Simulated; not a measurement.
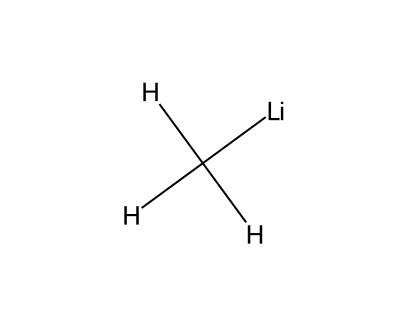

The picture comes from a calculation with the program.

Skeletal drawing of a molecule.

**Transcribe the drawing into SMILES.**

[Li][CH3]

**Give the formula, hydrogens included.**

CH3Li.

**An optimisation with PBE0-D4/def2-TZVP gave a structure of which point group?**

C3v.

Time and hardware: the PBE0-D4/def2-TZVP relaxation behind this (5 atoms in its input) took 2.7 s (wall time) on 2 threads (processor not recorded). The program was a development build.
